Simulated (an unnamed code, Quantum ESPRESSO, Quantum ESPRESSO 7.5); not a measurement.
# Conductance against width: vacuum gaps between two Cu(111) faces

Aim: how the conductance falls as the barrier grows, for vacuum gaps between two Cu(111) faces.

Method: plane-wave DFT, PBE, PseudoDojo norm-conserving pseudopotentials (cross-check by the unnamed code with PAW datasets), in Quantum ESPRESSO 7.5.

In doubt: a PseudoDojo file used here is known to give poor structures and forces, which bears on pressures, cells, forces and phonons.

### 1. The starting structure

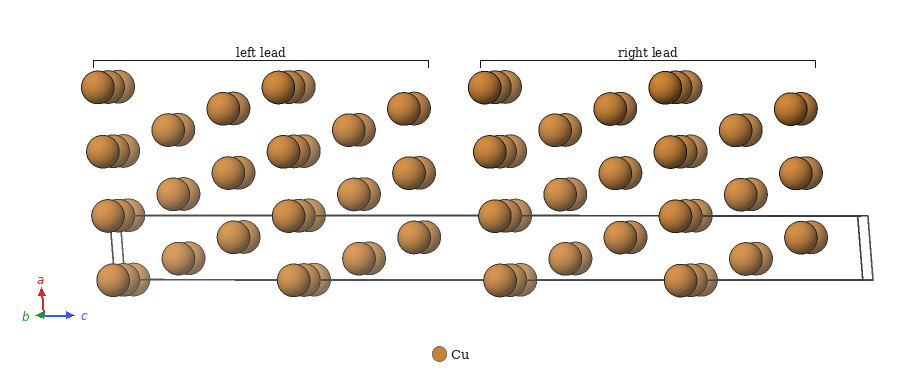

The starting structure, seen from the side, with the c axis across the page (copper orange). 3×2×1 cells are drawn. Some periodic images of atoms are drawn too.

The cell holds 12 atoms: 12 Cu. Its edges and angles: a = 2.574 Å, b = 2.574 Å, c = 26.117 Å, α = 90.0°, β = 90.0°, γ = 60.0°. It derives from Cu. Regions: left lead, 6 atoms (6 Cu); right lead, 6 atoms (6 Cu). The structure is stacked along c, and the current runs across the ab planes.

### 2. Ground state, 3 Å

One periodic cell holds a stretch of lead, the junction and more lead; the atoms stay as built.

j0.scf.in

```
&control
  prefix = 'j0.scf'
  outdir = './out'
  pseudo_dir = './pseudo'
  calculation = 'scf'
  tprnfor = .true.
/
&system
  ibrav = 0
  nat = 12
  ntyp = 1
  ecutwfc = 84
  ecutrho = 336
  occupations = 'smearing'
  smearing = 'mv'
  degauss = 0.01
/
&electrons
  conv_thr = 1e-07
  mixing_beta = 0.25
  electron_maxstep = 120
  mixing_mode = 'local-TF'
/
ATOMIC_SPECIES
  Cu  63.5460  Cu.dojo-sr-pbe-0.4.1-standard.upf
CELL_PARAMETERS angstrom
  2.57386868351903 0.00000000000000 0.00000000000000
  1.28693434175952 2.22903566593269 0.00000000000000
  0.00000000000000 0.00000000000000 26.11710477835262
ATOMIC_POSITIONS crystal
  Cu  0.000000000000 0.000000000000 0.000000000000
  Cu  0.333333333000 0.333333333000 0.080466613650
  Cu  0.666666667000 0.666666667000 0.160933227300
  Cu  0.000000000000 0.000000000000 0.241399840949
  Cu  0.333333333000 0.333333333000 0.321866454599
  Cu  0.666666667000 0.666666667000 0.402333068249
  Cu  0.000000000000 0.000000000000 0.517200318101
  Cu  0.333333333000 0.333333333000 0.597666931751
  Cu  0.666666667000 0.666666667000 0.678133545401
  Cu  0.000000000000 0.000000000000 0.758600159051
  Cu  0.333333333000 0.333333333000 0.839066772700
  Cu  0.666666667000 0.666666667000 0.919533386350
K_POINTS automatic
  11 11 1 0 0 0
```

Launch:

```bash
$ OMP_NUM_THREADS=1 mpirun -n 8 pw.x -nk 8 -in j0.scf.in > j0.scf.out
```

What it wrote:

```text
Program PWSCF v.7.5 starts
[citation notice left out]

     Parallel version (MPI & OpenMP), running on       8 processor cores
     Number of MPI processes:                 8
     Threads/MPI process:                     1

     MPI processes distributed on     1 nodes
[...]
Current dimensions of program PWSCF are:
     Max number of different atomic species (ntypx) = 10
     Max number of k-points (npk) =  40000
     Max angular momentum in pseudopotentials (lmaxx) =  4
     Message from routine setup:
     using ibrav=0 with symmetry is DISCOURAGED, use correct ibrav instead

     K-points division:     npool     =       8
     Subspace diagonalization in iterative solution of the eigenvalue problem:
     a serial algorithm will be used

     G-vector sticks info
     --------------------
     sticks:   dense  smooth     PW     G-vecs:    dense   smooth      PW
     Sum         559     559    163               105149   105149   17685

     Using Slab Decomposition

     bravais-lattice index     =            0
     lattice parameter (alat)  =       4.8639  a.u.
     unit-cell volume          =    1011.1720 (a.u.)^3
     number of atoms/cell      =           12
     number of atomic types    =            1
     number of electrons       =       228.00
     number of Kohn-Sham states=          137
     kinetic-energy cutoff     =      84.0000  Ry
     charge density cutoff     =     336.0000  Ry
     scf convergence threshold =      1.0E-07
     mixing beta               =       0.2500
     number of iterations used =            8  local-TF  mixing
     Exchange-correlation= PBE
                           (   1   4   3   4   0   0   0)

     celldm(1)=   4.863907  celldm(2)=   0.000000  celldm(3)=   0.000000
     celldm(4)=   0.000000  celldm(5)=   0.000000  celldm(6)=   0.000000

     crystal axes: (cart. coord. in units of alat)
               a(1) = (   1.000000   0.000000   0.000000 )
               a(2) = (   0.500000   0.866025   0.000000 )
               a(3) = (   0.000000   0.000000  10.147023 )

     reciprocal axes: (cart. coord. in units 2 pi/alat)
               b(1) = (  1.000000 -0.577350  0.000000 )
               b(2) = (  0.000000  1.154701  0.000000 )
               b(3) = (  0.000000  0.000000  0.098551 )

     PseudoPot. # 1 for Cu read from file:
     ./pseudo/Cu.dojo-sr-pbe-0.4.1-standard.upf
     Pseudo is Norm-conserving + core correction, Zval = 19.0
     Generated using ONCVPSP code by D. R. Hamann
     Using radial grid of 1492 points,  6 beta functions with:
                l(1) =   0
                l(2) =   0
                l(3) =   1
                l(4) =   1
                l(5) =   2
                l(6) =   2

     atomic species   valence    mass     pseudopotential
     Cu               19.00    63.54600     Cu( 1.00)

      6 Sym. Ops. (no inversion) found

   Cartesian axes

     site n.     atom                  positions (alat units)
         1        Cu     tau(   1) = (   0.0000000   0.0000000   0.0000000  )
         2        Cu     tau(   2) = (   0.5000000   0.2886751   0.8164966  )
         3        Cu     tau(   3) = (   1.0000000   0.5773503   1.6329932  )
         4        Cu     tau(   4) = (   0.0000000   0.0000000   2.4494897  )
         5        Cu     tau(   5) = (   0.5000000   0.2886751   3.2659863  )
         6        Cu     tau(   6) = (   1.0000000   0.5773503   4.0824829  )
         7        Cu     tau(   7) = (   0.0000000   0.0000000   5.2480435  )
         8        Cu     tau(   8) = (   0.5000000   0.2886751   6.0645401  )
         9        Cu     tau(   9) = (   1.0000000   0.5773503   6.8810367  )
        10        Cu     tau(  10) = (   0.0000000   0.0000000   7.6975333  )
        11        Cu     tau(  11) = (   0.5000000   0.2886751   8.5140299  )
        12        Cu     tau(  12) = (   1.0000000   0.5773503   9.3305264  )

     number of k points=    16  Marzari-Vanderbilt smearing, width (Ry)=  0.0100
                       cart. coord. in units 2pi/alat
        k(    1) = (   0.0000000   0.0000000   0.0000000), wk =   0.0165289
        k(    2) = (   0.0000000   0.1049728   0.0000000), wk =   0.0991736
        k(    3) = (   0.0000000   0.2099456   0.0000000), wk =   0.0991736
        k(    4) = (   0.0000000   0.3149183   0.0000000), wk =   0.0991736
        k(    5) = (   0.0000000   0.4198911   0.0000000), wk =   0.0991736
        k(    6) = (   0.0000000   0.5248639   0.0000000), wk =   0.0991736
        k(    7) = (   0.0909091   0.1574592   0.0000000), wk =   0.0991736
        k(    8) = (   0.0909091   0.2624319   0.0000000), wk =   0.1983471
        k(    9) = (   0.0909091   0.3674047   0.0000000), wk =   0.1983471
        k(   10) = (   0.0909091   0.4723775   0.0000000), wk =   0.1983471
[...]
k(   16) = (   0.2727273  -0.5773503   0.0000000), wk =   0.0991736

     Dense  grid:   105149 G-vectors     FFT dimensions: (  30,  30, 288)

     Estimated max dynamical RAM per process >     302.57 MB

     Estimated total dynamical RAM >       2.19 GB

     Initial potential from superposition of free atoms

     starting charge     227.9962, renormalised to     228.0000
     Starting wfcs are  120 randomized atomic wfcs +   17 random wfcs

     total cpu time spent up to now is        2.9 secs

     per-process dynamical memory:   175.3 Mb

     Self-consistent Calculation

     iteration #  1     ecut=    84.00 Ry     beta= 0.25
     Davidson diagonalization with overlap
     ethr =  1.00E-02,  avg # of iterations =  3.0

     total cpu time spent up to now is       11.2 secs

     total energy              =   -4550.71163918 Ry
     estimated scf accuracy    <       3.01563126 Ry

     iteration #  2     ecut=    84.00 Ry     beta= 0.25
[...]
total energy              =   -4550.34907398 Ry
     estimated scf accuracy    <       1.12592407 Ry

     iteration #  3     ecut=    84.00 Ry     beta= 0.25
[...]
total energy              =   -4550.54625915 Ry
     estimated scf accuracy    <       0.02992295 Ry

     iteration #  4     ecut=    84.00 Ry     beta= 0.25
[...]
total energy              =   -4550.54246142 Ry
     estimated scf accuracy    <       0.02081350 Ry

     iteration #  5     ecut=    84.00 Ry     beta= 0.25
[...]
total energy              =   -4550.54300209 Ry
     estimated scf accuracy    <       0.00726382 Ry

[...]
13.3425  13.3426  13.3455  13.3593  13.3692  13.3779  13.3820  13.4041
    13.4118  13.4279  13.4338  13.4402  13.4606  13.4646  13.4963  13.5044
    13.5224  13.5930  13.6074  13.6677  13.7103  13.7211  13.7234  13.9530
    13.9581  13.9755  14.0141  14.0226  14.0809  14.0894  14.1403  14.1420
    14.1867  14.2143  14.2493  14.3184  14.3288  14.4282  14.4868  14.5330
    14.5999  14.6134  14.6837  14.6979  14.7827  15.2634  15.3571  16.1011
    18.5344  20.7047  21.3890  23.7572  24.3300  27.3755  27.8463  31.3321
    31.7441  33.7709  33.9305  34.1723  34.5627  34.8390  35.3600  35.5985
    35.7792

          k = 0.0000 0.2099 0.0000 ( 13106 PWs)   bands (ev):

   -96.3611 -96.3611 -96.3568 -96.3563 -96.3528 -96.3515 -96.3494 -96.3458
   -96.3159 -96.3159 -96.0553 -96.0553 -53.7902 -53.7864 -53.7775 -53.7677
   -53.7600 -53.7553 -53.7503 -53.7469 -53.7435 -53.7415 -53.7364 -53.7364
   -53.7364 -53.7349 -53.7316 -53.7309 -53.7297 -53.7248 -53.7242 -53.7214
   -53.7188 -53.7167 -53.7140 -53.7090 -53.7067 -53.7061 -53.6994 -53.6993
   -53.6861 -53.6861 -53.4622 -53.4620 -53.4458 -53.4457 -53.4110 -53.4095
     7.9884   8.1653   8.4111   8.8426   9.1907   9.8579  10.2080  10.9708
    11.2105  11.6644  11.7138  11.8295  12.6392  12.7043  12.7951  12.8240
    12.8494  12.8952  12.9115  12.9790  13.0101  13.0386  13.0717  13.1669
    13.2032  13.2486  13.2991  13.3641  13.3932  13.4279  13.4347  13.4444
    13.4510  13.4932  13.5026  13.5240  13.5743  13.5889  13.6121  13.6217
    13.6541  13.6565  13.6670  13.7030  13.7503  13.7530  13.8153  13.8343
    13.8750  13.9136  13.9458  14.0168  14.0190  14.0975  14.1624  14.1677
    14.2200  14.2747  14.3047  14.3492  14.4019  14.4396  14.5342  14.6343
    14.6824  14.7123  14.7550  14.9742  15.3242  16.1806  16.3658  17.5276
    19.0848  21.2151  21.8592  24.3923  24.8936  27.9982  28.3915  29.4687
    29.6658  29.8401  30.2786  30.5848  31.3782  31.6640  31.9691  32.3644
    32.8611

          k = 0.0000 0.3149 0.0000 ( 13134 PWs)   bands (ev):

   -96.3583 -96.3583 -96.3539 -96.3536 -96.3505 -96.3496 -96.3475 -96.3442
   -96.3136 -96.3136 -96.0530 -96.0530 -53.7854 -53.7835 -53.7800 -53.7782
   -53.7738 -53.7731 -53.7698 -53.7656 -53.7597 -53.7576 -53.7520 -53.7433
   -53.7423 -53.7423 -53.7369 -53.7360 -53.7353 -53.7296 -53.7285 -53.7262
   -53.7234 -53.7227 -53.7213 -53.7187 -53.7184 -53.7120 -53.7042 -53.7041
   -53.6914 -53.6914 -53.4830 -53.4828 -53.4511 -53.4510 -53.4088 -53.4075
     9.1719   9.3273   9.5485   9.9130  10.2188  10.7362  11.0311  11.5127
    11.7881  11.9798  12.1728  12.1970  12.3182  12.3692  12.4474  12.5391
    12.6432  12.7598  12.8117  12.8329  12.9052  12.9683  12.9834  13.0221
    13.0471  13.2333  13.2709  13.3684  13.4015  13.4323  13.4396  13.4426
    13.4737  13.4923  13.5387  13.5789  13.5875  13.6572  13.6827  13.7882
    13.8207  13.8607  13.9157  13.9746  14.0285  14.0339  14.0475  14.0744
    14.1039  14.1064  14.1155  14.1559  14.2160  14.2335  14.2748  14.3253
    14.3667  14.4118  14.4188  14.4626  14.4627  14.5453  14.5527  14.6352
    14.7051  14.7200  15.0974  15.5115  16.0413  17.1820  17.5344  19.1885
    19.8918  22.1716  22.6835  24.9473  25.5223  25.6205  25.9406  26.2302
    26.4385  26.6536  27.4524  27.7446  28.8566  29.0031  29.2617  29.5307
    30.7048

          k = 0.0000 0.4199 0.0000 ( 13140 PWs)   bands (ev):

   -96.3557 -96.3557 -96.3511 -96.3510 -96.3484 -96.3480 -96.3457 -96.3430
   -96.3115 -96.3114 -96.0508 -96.0508 -53.7984 -53.7979 -53.7932 -53.7922
   -53.7897 -53.7868 -53.7841 -53.7782 -53.7656 -53.7618 -53.7542 -53.7478
   -53.7478 -53.7477 -53.7424 -53.7418 -53.7405 -53.7359 -53.7344 -53.7319
   -53.7307 -53.7284 -53.7277 -53.7229 -53.7225 -53.7161 -53.7059 -53.7058
   -53.6962 -53.6962 -53.5020 -53.5018 -53.4560 -53.4558 -53.4067 -53.4057
    10.4934  10.5894  10.7483  10.9329  11.1157  11.3199  11.4793  11.6407
    11.8510  12.0154  12.0706  12.1145  12.1541  12.1969  12.2589  12.3182
    12.4500  12.5778  12.6997  12.8896  13.0049  13.1346  13.1743  13.2383
    13.2871  13.3162  13.3333  13.3484  13.3673  13.4071  13.4246  13.4710
    13.5055  13.5611  13.6305  13.7745  13.8224  13.8740  13.9295  14.0387
    14.0750  14.2216  14.2830  14.3160  14.3954  14.4160  14.4325  14.4445
    14.4585  14.4631  14.4949  14.5021  14.5275  14.5397  14.5506  14.5757
    14.5826  14.6223  14.6454  14.6821  14.6862  14.7027  14.7253  14.7573
    14.7610  14.9048  15.6451  16.3254  17.0808  18.2355  18.9423  20.3388
    21.2167  21.5753  21.8355  22.2223  22.8832  23.5738  23.8102  24.1028
    24.4110  24.8633  25.3490  25.8210  26.8157  27.1906  27.4813  27.7870
    29.0370

          k = 0.0000 0.5249 0.0000 ( 13162 PWs)   bands (ev):

   -96.3542 -96.3542 -96.3494 -96.3493 -96.3473 -96.3472 -96.3445 -96.3424
   -96.3102 -96.3102 -96.0496 -96.0495 -53.8095 -53.8091 -53.8035 -53.8010
   -53.8001 -53.7982 -53.7934 -53.7911 -53.7642 -53.7641 -53.7511 -53.7510
   -53.7502 -53.7467 -53.7456 -53.7436 -53.7420 -53.7399 -53.7374 -53.7362
   -53.7333 -53.7318 -53.7302 -53.7259 -53.7249 -53.7189 -53.7068 -53.7068
   -53.6990 -53.6990 -53.5133 -53.5131 -53.4589 -53.4587 -53.4054 -53.4047
    11.1884  11.2719  11.4142  11.4564  11.5057  11.5525  11.5876  11.6557
    11.7730  11.9057  11.9361  11.9847  12.0489  12.0750  12.1349  12.2036
    12.3375  12.4980  12.6590  12.8958  13.0511  13.1749  13.2318  13.2622
    13.2831  13.2839  13.3291  13.3481  13.4421  13.4522  13.4991  13.5929
    13.7452  13.7971  13.8620  13.9299  14.0068  14.0925  14.1080  14.2876
    14.3981  14.4204  14.5626  14.5801  14.5982  14.6133  14.6221  14.6269
    14.6376  14.6435  14.6536  14.6722  14.6900  14.7022  14.7207  14.7459
    14.7493  14.7716  14.9274  14.9293  15.0672  15.3601  15.7819  16.0651
    16.2279  16.3695  16.6495  17.3849  17.6058  18.3094  18.3657  18.6018
    20.0156  20.2439  20.3559  21.0505  21.3677  22.2292  22.8067  23.3649
    23.4375  23.9952  24.3013  24.8210  25.7455  26.1886  26.5836  26.9850
    28.0220

[...]
the Fermi energy is    16.2432 ev

!    total energy              =   -4550.54400993 Ry
     estimated scf accuracy    <          2.2E-09 Ry
     smearing contrib. (-TS)   =      -0.00009952 Ry
     internal energy E=F+TS    =   -4550.54391040 Ry

     The total energy is F=E-TS. E is the sum of the following terms:
     one-electron contribution =   -2833.75392167 Ry
     hartree contribution      =    1543.75954411 Ry
     xc contribution           =    -559.62204649 Ry
     ewald contribution        =   -2700.92748635 Ry

     convergence has been achieved in  13 iterations

     Forces acting on atoms (cartesian axes, Ry/au):

     atom    1 type  1   force =     0.00000000    0.00000000    0.00115403
     atom    2 type  1   force =     0.00000000    0.00000000   -0.00107652
     atom    3 type  1   force =     0.00000000    0.00000000    0.00036433
     atom    4 type  1   force =     0.00000000    0.00000000    0.00021762
     atom    5 type  1   force =     0.00000000    0.00000000    0.00504718
     atom    6 type  1   force =     0.00000000    0.00000000    0.01988201
     atom    7 type  1   force =     0.00000000    0.00000000   -0.01984913
     atom    8 type  1   force =     0.00000000    0.00000000   -0.00504148
     atom    9 type  1   force =     0.00000000    0.00000000   -0.00024628
     atom   10 type  1   force =     0.00000000    0.00000000   -0.00039835
     atom   11 type  1   force =     0.00000000    0.00000000    0.00107234
     atom   12 type  1   force =     0.00000000    0.00000000   -0.00112575

     Total force =     0.029077     Total SCF correction =     0.000304

[...]
=------------------------------------------------------------------------------=
   JOB DONE.
=------------------------------------------------------------------------------=
```

Wall time 1.8 min (8 MPI ranks of Arm Neoverse V2, shared host); peak memory 2.8 GiB; 15 min of CPU time.

Numbers from this step:

| Property | Result |
| --- | --- |
| free energy | -61913.3053 eV |
| Fermi energy | 16.24 eV |

The run needed 13 iterations to bring the estimated error under 1e-07 Ry; the largest force on any atom, held or free, is 0.51 eV/Å.

(Continued in part 2 of 6.)

[Logs are printed without paths, hosts, clocks, repeated set-up lines and the standing remarks that a program may print on its own settings, such as how far it seeks lower states.]

[Hosts, paths, dates, database ids (printed as entryN), source tags and the programs' standing remarks are cut or masked in the printed files.]

[Maps of the electrostatic potential energy from the unnamed code leave out the sawtooth potential of an applied field or a dipole correction, so their vacuum need not be flat; planar profiles and work functions include it.]
